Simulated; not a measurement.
# SnCl2: one candidate structure, part 2 of 2

Where does SnCl2 go from the start given, cadmium chloride type (R-3m, No. 166)?

DFT PBE, scalar-relativistic, plane waves, PAW.

**4. The relaxation**

Input file input.yaml:

```yaml
crystal:
  lattice:
    - [2.1613684644, 1.2478666647, 6.3063178865]
    - [-2.1613684644, 1.2478666647, 6.3063178865]
    - [0.0, -2.4957333295, 6.3063178865]
  atoms:
    - { symbol: Sn, position: [0.0, 0.0, 0.0] }
    - { symbol: Cl, position: [0.7442490191, 0.7442490191, 0.7442490191] }
    - { symbol: Cl, position: [0.2557509809, 0.2557509809, 0.2557509809] }
basis:
  ecutwfc: 420
kpoints:
  mp_grid: { grid: [6, 6, 6] }
hamiltonian:
  xc: pbe
scf:
  occupations: { method: gaussian, width: 0.02 }
output:
  forces: true
  stress: true
  eigenvalues: true
relax:
  adjacent_minimum: "off"
  f_tol: 0.01
  max_steps: 80
  cell: { stress_tol: 0.05 }
```

Launch:

```
dft run input.yaml --threads 1 --pin off --max-ram 2560MiB --backend cpu --events-out ev --progress --plain --runs-dir out
```

What it wrote:

```text
Warning: RAYON_NUM_THREADS=1 ignored (pool sized by the plan → 1); use --threads N
basis.fft_grid_basis auto: the FFT boxes are laid along the combinations [[1, 0, -1], [0, 1, -1], [0, 0, 1]] of the cell's own vectors, 4.323, 4.323 and 6.782 Å long. The dense box has 30×30×48 points. Along the cell's own vectors, as sized, it would have 48×48×48, 2.56 times as many. Of the 12 symmetry operations that the crystal satisfies within crystal.symmetry.tolerance (time reversal apart; of a slab, those that keep its plane) the dense box along the cell's own vectors carries 12, and the one as laid loses 8 of those. basis.fft_grid_basis: typed keeps the cell's own vectors: state it where this run's energies or levels are differenced outside the engine with another run's, or held beside a run that keeps those vectors.
Engine: dft, aarch64-unknown-linux-gnu
Pseudopotentials: kind: paw
Pseudopotential: Sn, paw, valence charge 14, recommended cutoff 420 eV (normal), Sn.paw
Pseudopotential: Cl, paw, valence charge 7, recommended cutoff 420 eV (normal), Cl.paw
Functional definition: PBE
  parameter kappa = 0.804
  parameter beta = 0.06672455060314922
  exchange = pbe_x(kappa = kappa, mu = beta*pi^2/3)
  correlation = pbe_c(beta = beta)
Crystal: 3 atoms, lattice volume = 102.053 Å³
Basis set: ecut = 420 eV, 1989 PW (Γ), FFT grids on a1−a3, a2−a3, a3, exchange–correlation on 60×60×96 points (8 copies of the dense FFT grid, shifted against one another)
Bands: 18, of which v1, the nominal top of the filled ones, is band 14 counted from 1 (13 counted from 0)
Symmetry: 12 space group operations
Space group: R-3m (ITA 166), of the structure as read, at distance tolerance 4.7e-5 Å
k-points: 32 of 216
Non-local potential: Sn, projectors of the file, l = 0: 2, l = 1: 2, l = 2: 2, l = 3: 2
Non-local potential: Cl, projectors of the file, l = 0: 2, l = 1: 2, l = 2: 2
PAW form: soft (Blöchl's): semilocal exchange-correlation on the pseudo side does not see the compensation charge
PAW one-centre angular grid: Sn, 590 points (default); XC on 64 Gauss nodes
PAW one-centre angular grid: Cl, 110 points (default); XC on 64 Gauss nodes
Initial density: superposition of atomic densities (neutral atoms: chi_scale 0, normalization atom), corrected by the library's trained network
Initial wavefunctions: pseudopotential atomic-orbital guess
Functional: x = pbe(κ = 0.804, μ = 0.2195149727645171), c = pbe(β = 0.06672455060314922)
SCF iter   1: F=—  HF=-8186.162183 eV  |F-HF|=—  |Δ(HF+E_count)|=         —  Δρ=1.01e-3  dr2=1.58e-3  ethr=1.77e-3  ⟨swp⟩=7.1  Hψ=3324  notcnv=0
preconditioner: auto → Resta (q_TF=auto, 2.199 Å⁻¹)  ε∞=2.6  [insulator: Δε(μ)=2.339 eV  Ē_g=15.592 eV  σ=0.020 eV  W_gap=1.00  n_scr=22 (ndim 8)  ℏωp=19.5 eV  f_vac=0.193  D(μ)=0.00/eV (n_scr^D=0)  ε∞_Penn≈2.6]
SCF iter   2: F=—  HF=-8186.160871 eV  |F-HF|=—  |Δ(HF+E_count)|=   1.31e-3  Δρ=5.03e-4  dr2=2.48e-4  ethr=5.63e-6  ⟨swp⟩=2.3  Hψ=1413  notcnv=0
SCF iter   3: F=—  HF=-8186.161009 eV  |F-HF|=—  |Δ(HF+E_count)|=   1.37e-4  Δρ=2.00e-4  dr2=5.47e-5  ethr=8.85e-7  ⟨swp⟩=2.4  Hψ=910  notcnv=0
SCF iter   4: F=—  HF=-8186.161056 eV  |F-HF|=—  |Δ(HF+E_count)|=   4.70e-5  Δρ=3.48e-5  dr2=2.11e-6  ethr=1.95e-7  ⟨swp⟩=2.0  Hψ=842  notcnv=0
SCF iter   5: F=—  HF=-8186.161058 eV  |F-HF|=—  |Δ(HF+E_count)|=   2.45e-6  Δρ=1.40e-5  dr2=1.52e-7  ethr=7.54e-9  ⟨swp⟩=2.0  Hψ=844  notcnv=0
SCF iter   6: F=-8186.161059 eV  HF=-8186.161059 eV  |F-HF|=5.58e-9  |Δ(HF+E_count)|=   3.27e-7  Δρ=2.66e-6  dr2=7.21e-9  ethr=3.57e-10  ⟨swp⟩=6.4  Hψ=2706  notcnv=0
SCF 1 converged in 6 iterations: F = -8186.161059 eV  dr2 = 7.21e-9
relax step   1: F+E_penalty+E_count = -8186.16105866 eV  Δ(F+E_penalty+E_count) = +0.000e0 eV  max|allowed force component| = 3.679e-3 eV/Å  Δτ_max = 0.0000 Å  P = -0.022 GPa  Ω = 102.053 Å³  (6 SCF iters, dr2 threshold 1.00e-7 eV, accepted)
Crystal: 3 atoms, lattice volume = 102.100 Å³
Basis set: ecut = 420 eV, 1995 PW (Γ), FFT grids on a1−a3, a2−a3, a3, exchange–correlation on 60×60×96 points (8 copies of the dense FFT grid, shifted against one another)
Initial density: handed on by an earlier stage of this run
Initial wavefunctions: those handed on with the density
iter 1 solved again at ethr=4.58e-8 eV; its pass at ethr=3.10e-3 eV (dr2=1.28e-5 eV) is discarded
SCF iter   1: F=—  HF=-8186.161181 eV  |F-HF|=—  |Δ(HF+E_count)|=         —  Δρ=6.69e-5  dr2=4.37e-6  ethr=4.58e-8  ⟨swp⟩=3.0  Hψ=3934  notcnv=0
preconditioner: auto → Resta (q_TF=auto, 2.199 Å⁻¹)  ε∞=2.6  [insulator: Δε(μ)=2.329 eV  Ē_g=15.587 eV  σ=0.020 eV  W_gap=1.00  n_scr=22 (ndim 8)  ℏωp=19.4 eV  f_vac=0.198  D(μ)=0.00/eV (n_scr^D=0)  ε∞_Penn≈2.6]
SCF iter   2: F=—  HF=-8186.161174 eV  |F-HF|=—  |Δ(HF+E_count)|=   7.52e-6  Δρ=3.43e-5  dr2=8.04e-7  ethr=1.56e-8  ⟨swp⟩=2.8  Hψ=813  notcnv=0
SCF iter   3: F=—  HF=-8186.161174 eV  |F-HF|=—  |Δ(HF+E_count)|=   5.77e-7  Δρ=9.58e-6  dr2=9.55e-8  ethr=2.87e-9  ⟨swp⟩=2.1  Hψ=762  notcnv=0
SCF iter   4: F=-8186.161175 eV  HF=-8186.161175 eV  |F-HF|=5.56e-9  |Δ(HF+E_count)|=   1.23e-7  Δρ=1.72e-6  dr2=5.70e-9  ethr=3.05e-11  ⟨swp⟩=3.4  Hψ=2373  notcnv=0
SCF 2 converged in 4 iterations: F = -8186.161175 eV  dr2 = 5.70e-9
relax step   2: F+E_penalty+E_count = -8186.16117455 eV  Δ(F+E_penalty+E_count) = -1.159e-4 eV  max|allowed force component| = 1.464e-3 eV/Å  Δτ_max = 0.0021 Å  P = +0.014 GPa  Ω = 102.100 Å³  energy of the carried Pulay correction = -2.737e-6 eV  (4 SCF iters, dr2 threshold 8.54e-9 eV, accepted)
Crystal: 3 atoms, lattice volume = 102.531 Å³
Basis set: ecut = 420 eV, 1983 PW (Γ), FFT grids on a1−a3, a2−a3, a3, exchange–correlation on 60×60×96 points (8 copies of the dense FFT grid, shifted against one another)
iter 1 solved again at ethr=5.25e-7 eV; its pass at ethr=3.10e-3 eV (dr2=1.47e-4 eV) is discarded
SCF iter   1: F=—  HF=-8186.161402 eV  |F-HF|=—  |Δ(HF+E_count)|=         —  Δρ=2.58e-4  dr2=5.39e-5  ethr=5.25e-7  ⟨swp⟩=2.8  Hψ=4201  notcnv=0
preconditioner: auto → Resta (q_TF=auto, 2.198 Å⁻¹)  ε∞=2.5  [insulator: Δε(μ)=2.338 eV  Ē_g=15.587 eV  σ=0.020 eV  W_gap=1.00  n_scr=22 (ndim 8)  ℏωp=19.4 eV  f_vac=0.203  D(μ)=0.00/eV (n_scr^D=0)  ε∞_Penn≈2.5]
SCF iter   2: F=—  HF=-8186.161419 eV  |F-HF|=—  |Δ(HF+E_count)|=   1.72e-5  Δρ=1.44e-4  dr2=1.69e-5  ethr=1.92e-7  ⟨swp⟩=2.0  Hψ=804  notcnv=0
SCF iter   3: F=—  HF=-8186.161436 eV  |F-HF|=—  |Δ(HF+E_count)|=   1.68e-5  Δρ=2.44e-5  dr2=9.72e-7  ethr=6.03e-8  ⟨swp⟩=2.0  Hψ=791  notcnv=0
SCF iter   4: F=—  HF=-8186.161441 eV  |F-HF|=—  |Δ(HF+E_count)|=   4.43e-6  Δρ=7.46e-6  dr2=7.50e-8  ethr=3.47e-9  ⟨swp⟩=2.0  Hψ=832  notcnv=0
SCF iter   5: F=-8186.161441 eV  HF=-8186.161441 eV  |F-HF|=1.02e-9  |Δ(HF+E_count)|=   6.50e-8  Δρ=1.88e-6  dr2=5.40e-9  ethr=4.58e-11  ⟨swp⟩=6.0  Hψ=2694  notcnv=0
SCF 3 converged in 5 iterations: F = -8186.161441 eV  dr2 = 5.40e-9
relax step   3: F+E_penalty+E_count = -8186.16144059 eV  Δ(F+E_penalty+E_count) = -2.660e-4 eV  max|allowed force component| = 1.657e-3 eV/Å  Δτ_max = 0.0059 Å  P = +0.061 GPa  Ω = 102.531 Å³  energy of the carried Pulay correction = -3.142e-5 eV  (5 SCF iters, dr2 threshold 1.28e-8 eV, accepted)
Crystal: 3 atoms, lattice volume = 103.211 Å³
Basis set: ecut = 420 eV, 2031 PW (Γ), FFT grids on a1−a3, a2−a3, a3, exchange–correlation on 60×60×96 points (8 copies of the dense FFT grid, shifted against one another)
iter 1 solved again at ethr=9.82e-7 eV; its pass at ethr=3.10e-3 eV (dr2=2.75e-4 eV) is discarded
SCF iter   1: F=—  HF=-8186.161558 eV  |F-HF|=—  |Δ(HF+E_count)|=         —  Δρ=3.03e-4  dr2=1.40e-4  ethr=9.82e-7  ⟨swp⟩=3.0  Hψ=4017  notcnv=0
preconditioner: auto → Resta (q_TF=auto, 2.195 Å⁻¹)  ε∞=2.5  [insulator: Δε(μ)=2.336 eV  Ē_g=15.586 eV  σ=0.020 eV  W_gap=1.00  n_scr=22 (ndim 8)  ℏωp=19.3 eV  f_vac=0.209  D(μ)=0.00/eV (n_scr^D=0)  ε∞_Penn≈2.5]
SCF iter   2: F=—  HF=-8186.161529 eV  |F-HF|=—  |Δ(HF+E_count)|=   2.98e-5  Δρ=1.30e-4  dr2=1.78e-5  ethr=4.99e-7  ⟨swp⟩=2.0  Hψ=760  notcnv=0
SCF iter   3: F=—  HF=-8186.161528 eV  |F-HF|=—  |Δ(HF+E_count)|=   8.78e-7  Δρ=4.32e-5  dr2=1.87e-6  ethr=6.34e-8  ⟨swp⟩=2.0  Hψ=770  notcnv=0
SCF iter   4: F=—  HF=-8186.161526 eV  |F-HF|=—  |Δ(HF+E_count)|=   1.30e-6  Δρ=7.90e-6  dr2=1.17e-7  ethr=6.67e-9  ⟨swp⟩=2.0  Hψ=800  notcnv=0
SCF iter   5: F=-8186.161527 eV  HF=-8186.161527 eV  |F-HF|=1.36e-8  |Δ(HF+E_count)|=   8.75e-8  Δρ=2.89e-6  dr2=8.55e-9  ethr=3.61e-11  ⟨swp⟩=3.2  Hψ=2431  notcnv=0
SCF 4 converged in 5 iterations: F = -8186.161527 eV  dr2 = 8.55e-9
relax step   4: F+E_penalty+E_count = -8186.16152657 eV  Δ(F+E_penalty+E_count) = -8.598e-5 eV  max|allowed force component| = 8.870e-3 eV/Å  Δτ_max = 0.0110 Å  P = +0.076 GPa  Ω = 103.211 Å³  energy of the carried Pulay correction = -8.058e-5 eV  (5 SCF iters, dr2 threshold 1.01e-8 eV, accepted)
Crystal: 3 atoms, lattice volume = 103.990 Å³
Basis set: ecut = 420 eV, 2037 PW (Γ), FFT grids on a1−a3, a2−a3, a3, exchange–correlation on 60×60×96 points (8 copies of the dense FFT grid, shifted against one another)
iter 1 solved again at ethr=1.08e-6 eV; its pass at ethr=3.10e-3 eV (dr2=3.02e-4 eV) is discarded
SCF iter   1: F=—  HF=-8186.161620 eV  |F-HF|=—  |Δ(HF+E_count)|=         —  Δρ=2.80e-4  dr2=1.75e-4  ethr=1.08e-6  ⟨swp⟩=3.0  Hψ=4038  notcnv=0
preconditioner: auto → Resta (q_TF=auto, 2.192 Å⁻¹)  ε∞=2.5  [insulator: Δε(μ)=2.341 eV  Ē_g=15.578 eV  σ=0.020 eV  W_gap=1.00  n_scr=22 (ndim 8)  ℏωp=19.3 eV  f_vac=0.214  D(μ)=0.00/eV (n_scr^D=0)  ε∞_Penn≈2.5]
SCF iter   2: F=—  HF=-8186.161580 eV  |F-HF|=—  |Δ(HF+E_count)|=   4.02e-5  Δρ=1.23e-4  dr2=2.29e-5  ethr=6.25e-7  ⟨swp⟩=2.0  Hψ=729  notcnv=0
SCF iter   3: F=—  HF=-8186.161576 eV  |F-HF|=—  |Δ(HF+E_count)|=   3.76e-6  Δρ=4.54e-5  dr2=2.74e-6  ethr=8.18e-8  ⟨swp⟩=2.0  Hψ=772  notcnv=0
SCF iter   4: F=—  HF=-8186.161573 eV  |F-HF|=—  |Δ(HF+E_count)|=   3.36e-6  Δρ=8.42e-6  dr2=1.27e-7  ethr=9.79e-9  ⟨swp⟩=2.1  Hψ=814  notcnv=0
SCF iter   5: F=-8186.161573 eV  HF=-8186.161573 eV  |F-HF|=1.62e-8  |Δ(HF+E_count)|=   1.29e-7  Δρ=3.15e-6  dr2=9.91e-9  ethr=5.84e-11  ⟨swp⟩=6.1  Hψ=2678  notcnv=0
SCF 5 converged in 5 iterations: F = -8186.161573 eV  dr2 = 9.91e-9
relax step   5: F+E_penalty+E_count = -8186.16157322 eV  Δ(F+E_penalty+E_count) = -4.665e-5 eV  max|allowed force component| = 2.131e-3 eV/Å  Δτ_max = 0.0084 Å  P = +0.025 GPa  Ω = 103.990 Å³  energy of the carried Pulay correction = -1.368e-4 eV  (5 SCF iters, dr2 threshold 1.64e-8 eV, accepted)
Initial wavefunctions: pseudopotential atomic-orbital guess (no wavefunctions were taken with the density)
iter 1 solved again at ethr=1.47e-7 eV; its pass at ethr=3.10e-3 eV (dr2=4.13e-5 eV) is discarded
SCF iter   1: F=—  HF=-8186.161731 eV  |F-HF|=—  |Δ(HF+E_count)|=         —  Δρ=2.12e-5  dr2=6.39e-8  ethr=1.47e-7  ⟨swp⟩=3.5  Hψ=5001  notcnv=0
preconditioner: auto → Resta (q_TF=auto, 2.192 Å⁻¹)  ε∞=2.5  [insulator: Δε(μ)=2.336 eV  Ē_g=15.580 eV  σ=0.020 eV  W_gap=1.00  n_scr=22 (ndim 8)  ℏωp=19.3 eV  f_vac=0.213  D(μ)=0.00/eV (n_scr^D=0)  ε∞_Penn≈2.5]
SCF iter   2: F=—  HF=-8186.161737 eV  |F-HF|=—  |Δ(HF+E_count)|=   5.52e-6  Δρ=1.07e-5  dr2=1.84e-8  ethr=2.28e-10  ⟨swp⟩=2.1  Hψ=1027  notcnv=0
SCF iter   3: F=—  HF=-8186.161739 eV  |F-HF|=—  |Δ(HF+E_count)|=   1.97e-6  Δρ=2.19e-6  dr2=1.11e-9  ethr=6.56e-11  ⟨swp⟩=2.0  Hψ=803  notcnv=0
SCF iter   4: F=—  HF=-8186.161739 eV  |F-HF|=—  |Δ(HF+E_count)|=   6.32e-8  Δρ=2.43e-7  dr2=7.21e-11  ethr=3.96e-12  ⟨swp⟩=2.0  Hψ=1024  notcnv=0
SCF iter   5: F=-8186.161739 eV  HF=-8186.161739 eV  |F-HF|=6.00e-11  |Δ(HF+E_count)|=  7.01e-10  Δρ=9.95e-8  dr2=1.46e-11  ethr=1.00e-12  ⟨swp⟩=6.0  Hψ=2551  notcnv=0
SCF 6 converged in 5 iterations: F = -8186.161739 eV  dr2 = 1.46e-11
relax step   6: F+E_penalty+E_count = -8186.16173861 eV  Δ(F+E_penalty+E_count) = -1.654e-4 eV  max|allowed force component| = 2.056e-3 eV/Å  Δτ_max = 0.0000 Å  P = +0.026 GPa  Ω = 103.990 Å³  stress off target by 2.98e-2 GPa  SCF on the basis re-selected at this cell (its energy is not comparable with the rows above)  (5 SCF iters)
basis re-selected at this cell: Δ(F+E_penalty+E_count) = -1.654e-4 eV, ΔP = +0.001 GPa vs the last step (what re-selecting the basis moved, of the pressure what is left beyond the Pulay correction that the steps carried, after the strain that the cell walked since its last selection, with what the two solves' SCF thresholds leave and, on support functions, any second-order correction that the steps lacked; it is no measure of the basis error at this ecutwfc). This SCF's stress stands 2.98e-2 GPa from its target on what of the cell is left free (relax.cell.stress_tol is 5.00e-2 GPa) and its largest allowed force component is 2.06e-3 eV/Å (relax.f_tol is 1.00e-2 eV/Å): within both
SCF converged after 5 iterations
Free energy (F): -8186.161739 eV
Harris-Foulkes:  -8186.161739 eV  (|F-HF|=6.00e-11)
Internal energy: -8186.161739 eV  (E = F + TS)
E sigma→0 (E₀):  -8186.161739 eV
Fermi energy:    3.106453 eV
--- Per-component energies (eV) ---
  E_band       = -243.001894
  E_kinetic    = 504.423387
  E_local      = -2172.663535  (includes V_loc(G=0)·N_el)
  E_nonlocal   = 23.553492
  E_hartree    = 1040.041377
  E_xc         = -597.173379
  E_vxc        = -339.644550  (∫ρ·V_xc dr)
  E_paw        = -5448.547382  (= ΣΔE_a)
  E_vpaw       = -338.753702  (= ΣTr[D̂ρ^β])
  E_aug_tail   = 0.000182  (compensation charges beyond the density's cutoff)
  E_ewald      = -1535.795881
  E_smearing   = -0.000000  (= −TS)
  E_closure    = -0.000000  (closes the sum)
  Σ components = -8186.161739   (vs F -8186.161739, Δ=0.00e0)
--- Forces (eV/Å), atoms counted from 1 ---
  atom   1  Sn     0.00000000     0.00000000     0.00000000
  atom   2  Cl    -0.00000000    -0.00000000     0.00205648
  atom   3  Cl     0.00000000     0.00000000    -0.00205648
  max |Σ_I F_I| component: 1.85e-17 eV/Å
--- Stress (GPa, compression-positive) ---
        0.029780       0.000000       0.000000
        0.000000       0.029780       0.000000
        0.000000       0.000000       0.017675
  P = ⅓ Tr σ = 0.0257 GPa (0.257 kbar)
--- Band table (eV; the first three rows and the last of 32) ---
  k-point 0: bands = ["-18.6659", "-18.6519", "-18.6519", "-18.6415", "-18.6415", "-12.3164", "-11.8587", "-3.5368", "-0.0828", "-0.0828", "-0.0322", "-0.0322", "0.5058", "0.8742", "4.3625", "5.9589", "5.9589", "8.9273"]
  k-point 1: bands = ["-18.6642", "-18.6556", "-18.6524", "-18.6426", "-18.6383", "-12.2444", "-11.8350", "-3.6549", "-0.6988", "-0.3798", "-0.2564", "0.0884", "0.4369", "1.4130", "4.8686", "5.7280", "6.2024", "9.4845"]
  k-point 2: bands = ["-18.6652", "-18.6602", "-18.6533", "-18.6433", "-18.6319", "-12.0747", "-11.8063", "-3.9584", "-1.2802", "-0.7059", "-0.4981", "0.0868", "0.2521", "1.6865", "5.2646", "6.4116", "6.6261", "9.3294"]
  k-point 31: bands = ["-18.6659", "-18.6519", "-18.6519", "-18.6415", "-18.6415", "-12.2739", "-11.9084", "-3.4865", "-0.1258", "-0.1258", "0.0075", "0.0075", "0.0461", "1.3957", "4.2743", "5.9974", "5.9974", "9.9345"]
--- Relaxed structure (5 steps of the walk, 5 accepted, 1 SCFs on fresh bases) ---
  F+E_penalty+E_count = -8186.16173861 eV   max|allowed force component| = 2.056e-3 eV/Å   (the final SCF, on the basis selected at the relaxed cell)
  cell:  # Å, volume = 103.9903 Å³
    - [2.1535096723649696, 1.2433293890252708, 6.4730436960957265]
    - [-2.1535096723649696, 1.2433293890252708, 6.4730436960957265]
    - [-8.544826378036395e-34, -2.486658778101864, 6.4730436960858695]
  atoms:
    - { symbol: Sn, position: [-1.5282059702820852e-20, -1.528205970281999e-20, -1.5282059701249922e-20] }
    - { symbol: Cl, position: [0.7428009729416064, 0.7428009729416064, 0.7428009729416063] }
    - { symbol: Cl, position: [0.2571990270583939, 0.2571990270583939, 0.2571990270583939] }
```

Wall time 21 s (1 thread of Arm Neoverse V2, shared host); peak memory 0.37 GiB.

Relaxation path:

| step | E - E(step 1) (eV/cell) | largest force component (eV/Å) | pressure (GPa) | volume (Å³) |
| --- | --- | --- | --- | --- |
| 1 | 0.0000 | 0.0037 | -0.02 | 102.05 |
| 2 | -0.0001 | 0.0015 | 0.01 | 102.10 |
| 3 | -0.0004 | 0.0017 | 0.06 | 102.53 |
| 4 | -0.0005 | 0.0089 | 0.08 | 103.21 |
| 5 | -0.0005 | 0.0021 | 0.02 | 103.99 |
| 6 | -0.0007 | 0.0021 | 0.03 | 103.99 |

Step 1 is the start. Step 6 repeats the geometry before it on a plane-wave basis chosen anew for that cell, so its energy need not be comparable with the rows above.

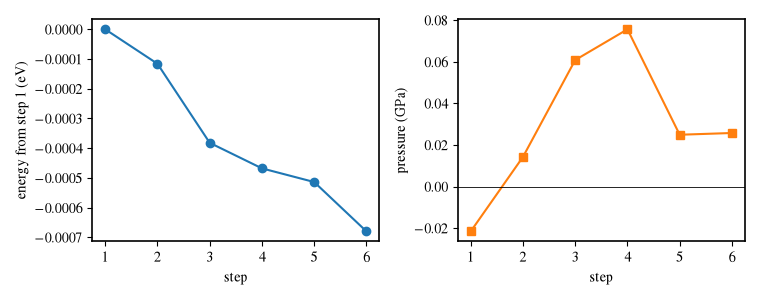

Energy and pressure along the relaxation.

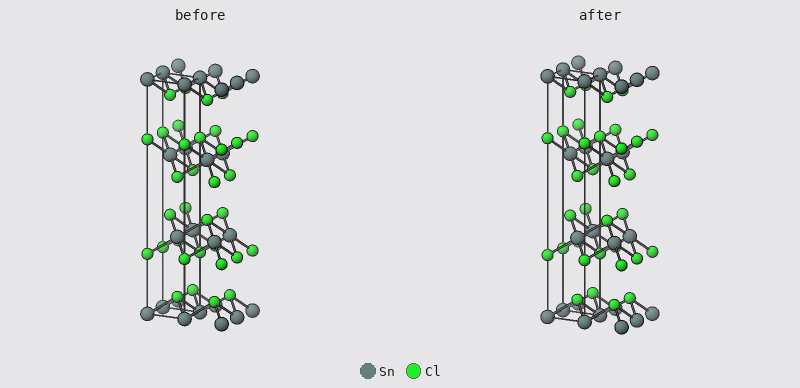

Before and after, at one scale.

Lengths and angles in the start's conventional setting:

|  | before | after | change |
| --- | --- | --- | --- |
| a (Å) | 4.323 | 4.307 | -0.4 % |
| b (Å) | 4.323 | 4.307 | -0.4 % |
| c (Å) | 18.919 | 19.419 | +2.6 % |
| volume (Å³/atom) | 34.02 | 34.66 | +1.9 % |
| shortest distance (Å) | 2.895 | 2.893 | -0.1 % |
| space group (0.01 Å) | R-3m | R-3m | same |

Forces and stress were held to the start's 12 operations: a distortion of lower symmetry was not tested.

**5. Changing settings: ecutrho_ratio 6**

Input file input.yaml:

```yaml
crystal:
  lattice:
    - [2.1535096724, 1.243329389, 6.4730436961]
    - [-2.1535096724, 1.243329389, 6.4730436961]
    - [0.0, -2.4866587781, 6.4730436961]
  atoms:
    - { symbol: Sn, position: [0.0, 0.0, 0.0] }
    - { symbol: Cl, position: [0.7428009729, 0.7428009729, 0.7428009729] }
    - { symbol: Cl, position: [0.2571990271, 0.2571990271, 0.2571990271] }
basis:
  ecutwfc: 420
  ecutrho_ratio: 6
kpoints:
  mp_grid: { grid: [6, 6, 6] }
hamiltonian:
  xc: pbe
scf:
  occupations: { method: gaussian, width: 0.02 }
output:
  forces: true
  eigenvalues: true
  stress: true
```

Launch:

```
dft run input.yaml --threads 1 --pin off --max-ram 2560MiB --backend cpu --events-out ev --progress --plain --runs-dir out
```

What it wrote, shortened:

```text
Warning: RAYON_NUM_THREADS=1 ignored (pool sized by the plan → 1); use --threads N
[...]
[... 4 set-up lines as earlier in the session ...]
[...]
Crystal: 3 atoms, lattice volume = 103.990 Å³
Basis set: ecut = 420 eV, 2037 PW (Γ), FFT grids on a1−a3, a2−a3, a3, exchange–correlation on 72×72×120 points (8 copies of the dense FFT grid, shifted against one another)
Bands: 18, of which v1, the nominal top of the filled ones, is band 14 counted from 1 (13 counted from 0)
[... 2 set-up lines as earlier in the session ...]
k-points: 32 of 216
[...]
SCF iter   1: F=—  HF=-8186.163102 eV  |F-HF|=—  |Δ(HF+E_count)|=         —  Δρ=1.05e-3  dr2=1.92e-3  ethr=1.77e-3  ⟨swp⟩=7.3  Hψ=3357  notcnv=0
[...]
SCF iter   6: F=-8186.161739 eV  HF=-8186.161739 eV  |F-HF|=8.18e-9  |Δ(HF+E_count)|=   2.97e-7  Δρ=2.55e-6  dr2=7.95e-9  ethr=3.57e-10  ⟨swp⟩=6.4  Hψ=2726  notcnv=0
[...]
SCF converged after 6 iterations
Free energy (F): -8186.161739 eV
[...]
E sigma→0 (E₀):  -8186.161739 eV
Fermi energy:    3.106428 eV
[...]
--- Forces (eV/Å), atoms counted from 1 ---
  atom   1  Sn     0.00000000     0.00000000     0.00000000
  atom   2  Cl     0.00000000    -0.00000000     0.00206929
  atom   3  Cl     0.00000000     0.00000000    -0.00206929
[...]
--- Stress (GPa, compression-positive) ---
        0.029797       0.000000       0.000000
        0.000000       0.029797       0.000000
        0.000000       0.000000       0.017723
  P = ⅓ Tr σ = 0.0258 GPa (0.258 kbar)
--- Band table (eV; the first three rows and the last of 32) ---
  k-point 0: bands = ["-18.6658", "-18.6518", "-18.6518", "-18.6414", "-18.6414", "-12.3164", "-11.8587", "-3.5368", "-0.0829", "-0.0829", "-0.0322", "-0.0322", "0.5058", "0.8742", "4.3625", "5.9589", "5.9589", "8.9272"]
[...]
```

Run time: 3.9 s. Hardware: 1 thread of Arm Neoverse V2, shared host; peak memory 0.39 GiB.

```
    run     ending  energy change  pressure (GPa)  gap (eV)  force (eV/Å)  cycles   time
 step 4  converged              0             0.0      2.34          0.00       -   21 s
variant  converged   0.0 meV/atom             0.0      2.34          0.00       6  3.9 s
```

Changing the numerical grids leaves the energy as it was (0.0 meV/atom).

**6. Results**

The summary covers parts 1 to 2. Changes of volume or cell count from the first structure of part 1.

Formation energies count from the elements, computed with the same settings in runs not shown here.

```
                          quantity                                                                        value
               cell (conventional)  a = 4.307 Å, b = 4.307 Å, c = 19.419 Å, α = 90.00°, β = 90.00°, γ = 120.00°
                       space group                                                               R-3m (No. 166)
                            volume                                                                34.66 Å³/atom
                   gap on the mesh                                                                      2.34 eV
formation energy from the elements                                                               -1.020 eV/atom
```

**Reading.** The space group stayed R-3m, and from the first guess the volume went from 28.24 to 34.66 Å³/atom. With -1.02 eV/atom it lies under the elements, which doesn't yet make it stable against other compounds of them.

These are semilocal Kohn-Sham gaps, which aren't the measured quantity. Such gaps usually fall short of the measured ones.
